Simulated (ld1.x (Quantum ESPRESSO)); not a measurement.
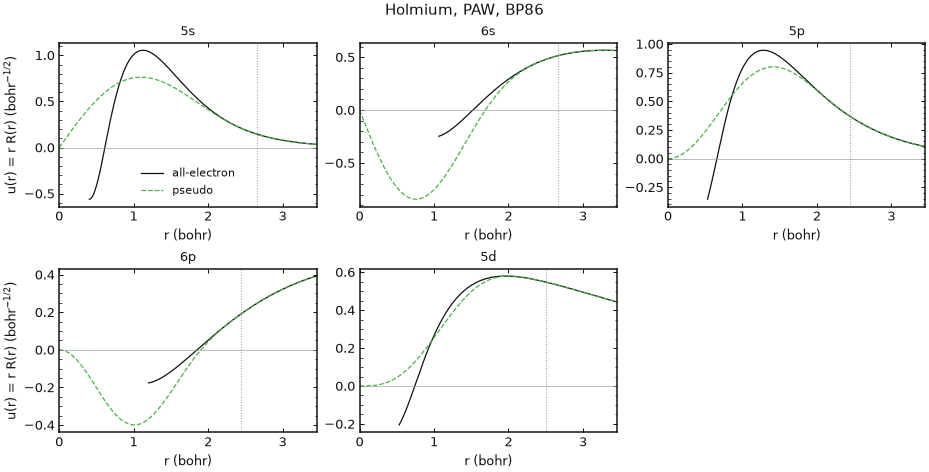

Figure 1. Pseudo-waves (dashed) against the all-electron radial functions (solid). Dotted lines mark the matching radii. The innermost oscillations of some all-electron curves aren't drawn. Pseudo-waves: 5s has no node; 6s has a node at about 1.7 bohr; 5p has no node; 6p has a node at about 1.9 bohr; 5d has no node. A node in 6s and 6p is allowed, since a lower shell of the same l is also in the valence. The s and p channels couldn't be tested for ghost states or cutoffs, since the overlap operator isn't positive definite there.

**Run report: Ho, pseudopotential generation**

System: holmium (Ho, Z = 67), core [Kr] 4d10 4f10, reference valence 5s2 5p6 5d2 6s1 6p0, valence charge 11.
Method: PAW potential, BP86, scalar-relativistic, made with ld1.x (Quantum ESPRESSO) 7.5.

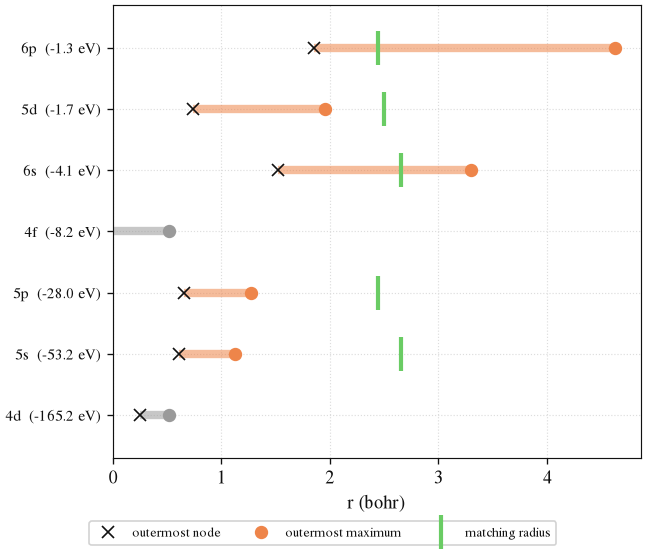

Figure 2. Outer shells of the all-electron reference atom: each bar runs from the outermost node (or the nucleus) to the outermost maximum of u(r); the tick is the radius chosen for the pseudo-wave. Shells without a tick have no pseudo-wave of their own. Levels, nodes and maxima are from ld1.x, scalar-relativistic.

- Radii against the shells: 5s: 2.66 bohr, outside the maximum; 5p: 2.44 bohr, outside the maximum; 6s: 2.66 bohr, between node and maximum; 5d: 2.50 bohr, outside the maximum; 6p: 2.44 bohr, between node and maximum.

Input and output of the run follow.

## Input
```
 &input
   title='Ho', zed=67., rel=1, dft='BP', iswitch=3,
   config='[Xe] 4f10 5d2 6s1 6p0',
   nld=3, rlderiv=2.90, eminld=-6.0, emaxld=5.0, deld=0.02
 /
 &inputp
   pseudotype=3, lpaw=.true., tm=.true., lloc=-1, rcloc=1.92,
   nlcc=.true., rcore=1.55,
   which_augfun='PSQ', rmatch_augfun_nc=.true.,
   file_pseudopw='Ho.UPF', file_wfcaegen='ae.wfc', file_wfcncgen='nc.wfc', file_beta='beta', file_chi='chi', file_wfcusgen='us.wfc'
 /
6
5S  1  0   2.00   0.00  2.50  2.66  0.0
6S  2  0   1.00   0.00  2.50  2.66  0.0
5P  2  1   6.00   0.00  2.26  2.44  0.0
6P  3  1   0.00   0.00  2.26  2.44  0.0
5D  3  2   2.00   0.00  2.32  2.50  0.0
5D  3  2   0.00   0.70  2.32  2.50  0.0
 &test
   configts(1)='5s2 5p6 5d2 6s1 6p0'
 /
```

## Input of the test run
```
 &input
   title='Ho', zed=67., rel=1, dft='BP', iswitch=2,
   config='[Xe] 4f10 5d2 6s1 6p0'
 /
 &test
   file_pseudo='Ho.UPF', nconf=8,
   configts(1)='5s2 5p6 5d2 6s1 6p0',
   configts(2)='5s2 5p6 5d1 6s2 6p0',
   configts(3)='5s2 5p6 5d1 6s1 6p0',
   configts(4)='5s2 5p6 5d1 6s0 6p0',
   configts(5)='5s2 5p6 5d1 6s1.5 6p0',
   configts(6)='5s2 5p6 5d1 6s0 6p2',
   configts(7)='5s2 5p6 5d1 6s1 6p1',
   configts(8)='5s2 5p6 5d1.5 6s1.5 6p0'
 /
```

Command:
```bash
ld1.x < Ho.in > Ho.out
```

## The program's output
```
     Program LD1 v.7.5
     --------------------------- All-electron run ----------------------------

     Ho
     scalar relativistic calculation

     atomic number is 67.00
     dft =BP   lsd =0 sic =0 latt =0  beta=0.20 tr2=1.0E-14
     Exchange-correlation= BP
                           (   1   1   1   1   0   0   0)
     mesh =1265 r(mesh) =  99.01857 a.u. xmin = -7.00 dx = 0.01250
     1 Ry =  13.60569312 eV, c = 137.03599908

     n l     nl                  e(Ry)          e(Ha)          e(eV)
     1 0     1S 1( 2.00)     -4080.2213     -2040.1107    -55514.2393
     2 0     2S 1( 2.00)      -682.8300      -341.4150     -9290.3750
     2 1     2P 1( 6.00)      -604.9355      -302.4678     -8230.5670
     3 0     3S 1( 2.00)      -152.9075       -76.4538     -2080.4126
     3 1     3P 1( 6.00)      -129.1076       -64.5538     -1756.5978
     4 0     4S 1( 2.00)       -30.5723       -15.2862      -415.9579
     4 1     4P 1( 6.00)       -22.7311       -11.3656      -309.2726
     3 2     3D 1(10.00)       -98.9152       -49.4576     -1345.8104
     5 0     5S 1( 2.00)        -3.9129        -1.9564       -53.2376
     5 1     5P 1( 6.00)        -2.0613        -1.0306       -28.0453
     4 2     4D 1(10.00)       -12.1406        -6.0703      -165.1813
     4 3     4F 1(10.00)        -0.6046        -0.3023        -8.2257
     5 2     5D 1( 2.00)        -0.1245        -0.0622        -1.6938
     6 0     6S 1( 1.00)        -0.3033        -0.1516        -4.1264
     6 1     6P 1( 0.00)        -0.0952        -0.0476        -1.2949

     final scf error:  4.6E-15 reached in  26 iterations

     Etot =  -25235.642004 Ry,  -12617.821002 Ha, -343348.400872 eV

     Ekin =   27295.415721 Ry,   13647.707861 Ha,  371373.049969 eV
     Encl =  -61818.366251 Ry,  -30909.183126 Ha, -841081.720576 eV
     Eh   =    9830.609155 Ry,    4915.304578 Ha,  133752.251381 eV
     Exc  =    -543.300630 Ry,    -271.650315 Ha,   -7391.981646 eV

     normalization and overlap integrals

     s(1S/1S) =  1.000000  <r> =   0.0207  <r2> =    0.0006  r(max) =   0.0132
     s(2S/2S) =  1.000000  <r> =   0.0881  <r2> =    0.0092  r(max) =   0.0749
     s(2P/2P) =  1.000000  <r> =   0.0781  <r2> =    0.0074  r(max) =   0.0605
     s(3S/3S) =  1.000000  <r> =   0.2298  <r2> =    0.0604  r(max) =   0.2113
     s(3P/3P) =  1.000000  <r> =   0.2289  <r2> =    0.0607  r(max) =   0.2086
     s(4S/4S) =  1.000000  <r> =   0.5182  <r2> =    0.3031  r(max) =   0.4821
     s(4P/4P) =  1.000000  <r> =   0.5492  <r2> =    0.3431  r(max) =   0.5068
     s(3D/3D) =  1.000000  <r> =   0.2079  <r2> =    0.0507  r(max) =   0.1687
     s(5S/5S) =  1.000000  <r> =   1.2602  <r2> =    1.7888  r(max) =   1.1278
     s(5P/5P) =  1.000000  <r> =   1.4915  <r2> =    2.5357  r(max) =   1.2780
     s(4D/4D) =  1.000000  <r> =   0.5944  <r2> =    0.4099  r(max) =   0.5196
     s(4F/4F) =  1.000000  <r> =   0.7987  <r2> =    0.8491  r(max) =   0.5196
     s(5D/5D) =  1.000000  <r> =   3.1037  <r2> =   12.3667  r(max) =   1.9548
     s(6S/6S) =  1.000000  <r> =   3.9350  <r2> =   17.6766  r(max) =   3.3046
     s(6P/6P) =  1.000000  <r> =   5.6970  <r2> =   37.6045  r(max) =   4.6312

     ------------------------ End of All-electron run ------------------------

     --------------------- Generating PAW atomic setup --------------------

      Generating local potential from pseudized AE potential:
      Matching radius rcloc =   1.9200

      Local pseudo, rcloc= 1.907 Estimated cut-off energy=     6.89 Ry

      Computing core charge for nlcc:

       r > 1.56 : true rho core
       r < 1.56 : rho core = a sin(br)/r    a=   2.17  b=   1.70

      Integrated core pseudo-charge :   2.77
      Wfc-us  5S rcutus= 2.639  Estimated cut-off energy=     8.42 Ry
      Wfc-us  6S rcutus= 2.639  Estimated cut-off energy=    17.14 Ry
      Wfc-us  5P rcutus= 2.448  Estimated cut-off energy=    14.31 Ry
      Wfc-us  6P rcutus= 2.448  Estimated cut-off energy=    26.59 Ry
      Wfc-us  5D rcutus= 2.510  Estimated cut-off energy=    17.90 Ry
      Wfc-us  5D rcutus= 2.510  Estimated cut-off energy=    21.71 Ry

     Required augmentation: PSQ   radius:    2.660000

     Q pseudized with Bessel functions
     Expected ecutrho=      78.7827 due to l1=  2   l2=  2

     Estimated PAW energy = -605.809075 Ryd

     The PAW screened D coefficients
     0.24916     3.47385     0.00000     0.00000     0.00000     0.00000
     3.47385     3.57515     0.00000     0.00000     0.00000     0.00000
     0.00000     0.00000    -0.04219     0.62520     0.00000     0.00000
     0.00000     0.00000     0.62520     0.25883     0.00000     0.00000
     0.00000     0.00000     0.00000     0.00000     0.03836     0.05103
     0.00000     0.00000     0.00000     0.00000     0.05103     0.06823

     The PAW descreened D coefficients (US)
     6.83650     0.61159     0.00000     0.00000     0.00000     0.00000
     0.61159    -0.22456     0.00000     0.00000     0.00000     0.00000
     0.00000     0.00000     2.62249    -0.11114     0.00000     0.00000
     0.00000     0.00000    -0.11114    -0.78217     0.00000     0.00000
     0.00000     0.00000     0.00000     0.00000     0.65944     0.60059
     0.00000     0.00000     0.00000     0.00000     0.60059     0.58645

     ------------------- End of pseudopotential generation -------------------

     --------------------------- All-electron run ----------------------------

     Ho
     scalar relativistic calculation

     atomic number is 67.00
     dft = SLA  PZ   B88  P86   lsd =0 sic =0 latt =0  beta=0.20 tr2=1.0E-14
     Exchange-correlation=  SLA  PZ   B88  P86
                           (   1   1   1   1   0   0   0)
     mesh =1265 r(mesh) =  99.01857 a.u. xmin = -7.00 dx = 0.01250
     1 Ry =  13.60569312 eV, c = 137.03599908

     n l     nl                  e(Ry)          e(Ha)          e(eV)
     1 0     1S 1( 2.00)     -4080.2213     -2040.1107    -55514.2393
     2 0     2S 1( 2.00)      -682.8300      -341.4150     -9290.3750
     2 1     2P 1( 6.00)      -604.9355      -302.4678     -8230.5670
     3 0     3S 1( 2.00)      -152.9075       -76.4538     -2080.4126
     3 1     3P 1( 6.00)      -129.1076       -64.5538     -1756.5978
     4 0     4S 1( 2.00)       -30.5723       -15.2862      -415.9579
     4 1     4P 1( 6.00)       -22.7311       -11.3656      -309.2726
     3 2     3D 1(10.00)       -98.9152       -49.4576     -1345.8104
     5 0     5S 1( 2.00)        -3.9129        -1.9564       -53.2376
     5 1     5P 1( 6.00)        -2.0613        -1.0306       -28.0453
     4 2     4D 1(10.00)       -12.1406        -6.0703      -165.1813
     4 3     4F 1(10.00)        -0.6046        -0.3023        -8.2257
     5 2     5D 1( 2.00)        -0.1245        -0.0622        -1.6938
     6 0     6S 1( 1.00)        -0.3033        -0.1516        -4.1264
     6 1     6P 1( 0.00)        -0.0952        -0.0476        -1.2949

     final scf error:  4.6E-15 reached in  26 iterations

     Etot =  -25235.642004 Ry,  -12617.821002 Ha, -343348.400872 eV

     Ekin =   27295.415721 Ry,   13647.707861 Ha,  371373.049969 eV
     Encl =  -61818.366251 Ry,  -30909.183126 Ha, -841081.720576 eV
     Eh   =    9830.609155 Ry,    4915.304578 Ha,  133752.251381 eV
     Exc  =    -543.300630 Ry,    -271.650315 Ha,   -7391.981646 eV

     normalization and overlap integrals

     s(1S/1S) =  1.000000  <r> =   0.0207  <r2> =    0.0006  r(max) =   0.0132
     s(2S/2S) =  1.000000  <r> =   0.0881  <r2> =    0.0092  r(max) =   0.0749
     s(2P/2P) =  1.000000  <r> =   0.0781  <r2> =    0.0074  r(max) =   0.0605
     s(3S/3S) =  1.000000  <r> =   0.2298  <r2> =    0.0604  r(max) =   0.2113
     s(3P/3P) =  1.000000  <r> =   0.2289  <r2> =    0.0607  r(max) =   0.2086
     s(4S/4S) =  1.000000  <r> =   0.5182  <r2> =    0.3031  r(max) =   0.4821
     s(4P/4P) =  1.000000  <r> =   0.5492  <r2> =    0.3431  r(max) =   0.5068
     s(3D/3D) =  1.000000  <r> =   0.2079  <r2> =    0.0507  r(max) =   0.1687
     s(5S/5S) =  1.000000  <r> =   1.2602  <r2> =    1.7888  r(max) =   1.1278
     s(5P/5P) =  1.000000  <r> =   1.4915  <r2> =    2.5357  r(max) =   1.2780
     s(4D/4D) =  1.000000  <r> =   0.5944  <r2> =    0.4099  r(max) =   0.5196
     s(4F/4F) =  1.000000  <r> =   0.7987  <r2> =    0.8491  r(max) =   0.5196
     s(5D/5D) =  1.000000  <r> =   3.1037  <r2> =   12.3667  r(max) =   1.9548
     s(6S/6S) =  1.000000  <r> =   3.9350  <r2> =   17.6766  r(max) =   3.3046
     s(6P/6P) =  1.000000  <r> =   5.6970  <r2> =   37.6045  r(max) =   4.6312

     ------------------------ End of All-electron run ------------------------

     Computing logarithmic derivative in   2.89816
     Computing logarithmic derivative in   2.89816
     Computing the partial wave expansion
     R is outside the sphere for l=    0 j= 0.00
     R is outside the sphere for l=    0 j= 0.00
     R is outside the sphere for l=    1 j= 0.00
     R is outside the sphere for l=    1 j= 0.00
     R is outside the sphere for l=    2 j= 0.00
     R is outside the sphere for l=    2 j= 0.00

     ---------------------- Testing the pseudopotential ----------------------

     Ho
     scalar relativistic calculation

     atomic number is 67.00   valence charge is 11.00
     dft = SLA  PZ   B88  P86   lsd =0 sic =0 latt =0  beta=0.20 tr2=1.0E-14
     mesh =1265 r(mesh) =  99.01857 xmin = -7.00 dx = 0.01250

     n l     nl             e AE (Ry)        e PS (Ry)    De AE-PS (Ry)
     1 0     5S   1( 2.00)       -3.91289       -3.91288       -0.00001
     2 1     5P   1( 6.00)       -2.06129       -2.06128       -0.00001
     3 2     5D   1( 2.00)       -0.12449       -0.12449       -0.00000
     2 0     6S   1( 1.00)       -0.30328       -0.30328       -0.00000
     3 1     6P   1( 0.00)       -0.09517       -0.09517       -0.00000

     eps = 7.9E-15  iter = 10

     Etot =  -25235.642004 Ry,  -12617.821002 Ha, -343348.400872 eV
     Etotps =  -605.809073 Ry,    -302.904537 Ha,   -8242.452344 eV

     Ekin =     156.930646 Ry,      78.465323 Ha,    2135.150213 eV
     Encl =    -279.247848 Ry,    -139.623924 Ha,   -3799.360526 eV
     Ehrt =      59.808801 Ry,      29.904400 Ha,     813.740189 eV
     Ecxc =    -543.300672 Ry,    -271.650336 Ha,   -7391.982220 eV
     (Ecc =      -2.304506 Ry,      -1.152253 Ha,     -31.354399 eV)

     ---------------------- End of pseudopotential test ----------------------
```

## Output of the test run (extracts)
```
     ---------------------- Testing the pseudopotential ----------------------

     Ho
     scalar relativistic calculation

     atomic number is 67.00   valence charge is 11.00
     dft =SLA  PZ   B88  P86   lsd =0 sic =0 latt =0  beta=0.20 tr2=1.0E-14
     mesh =1265 r(mesh) =  99.01857 xmin = -7.00 dx = 0.01250

     n l     nl             e AE (Ry)        e PS (Ry)    De AE-PS (Ry)
     1 0     5S   1( 2.00)       -3.91289       -3.91288       -0.00001
     2 1     5P   1( 6.00)       -2.06129       -2.06128       -0.00001
     3 2     5D   1( 2.00)       -0.12449       -0.12449       -0.00000
     2 0     6S   1( 1.00)       -0.30328       -0.30328       -0.00000
     3 1     6P   1( 0.00)       -0.09517       -0.09517       -0.00000

     eps = 7.2E-15  iter = 21

     Etot =  -25235.642004 Ry,  -12617.821002 Ha, -343348.400871 eV
     Etotps =  -605.809073 Ry,    -302.904537 Ha,   -8242.452342 eV

     Ekin =     156.930650 Ry,      78.465325 Ha,    2135.150271 eV
     Encl =    -279.247852 Ry,    -139.623926 Ha,   -3799.360581 eV
     Ehrt =      59.808801 Ry,      29.904400 Ha,     813.740191 eV
     Ecxc =    -543.300672 Ry,    -271.650336 Ha,   -7391.982222 eV
     (Ecc =      -2.304506 Ry,      -1.152253 Ha,     -31.354399 eV)

     ---------------------- End of pseudopotential test ----------------------
```

## Results in brief

- outcome: generated, but the overlap operator is not positive, so unusable
- configuration tests: test run stopped at test 1 of 7 (negative rho)
- lowest eigenvalue of the overlap operator S in a Bessel basis (separate test): -0.23 (p channel); it is negative, so in a basis up to 400 Ry S is not positive definite
- density cutoff estimated by the generator: 79 Ry
- range over which the phases arctan(r u′/u) at the test radius agree within 0.05 rad (a looser test near the poles than one of phase shifts): s: up to about 5.0 Ry; d: up to about 2.7 Ry; p: not judged
- hardware: 1 CPU thread, shared host
- wall time: 4.5 s

## Notes

The s and p channels couldn't be tested for ghost states or cutoffs, since the overlap operator isn't positive definite there. The open f shell is frozen into the core, so the potential fits one valence alone and carries no f magnetism.
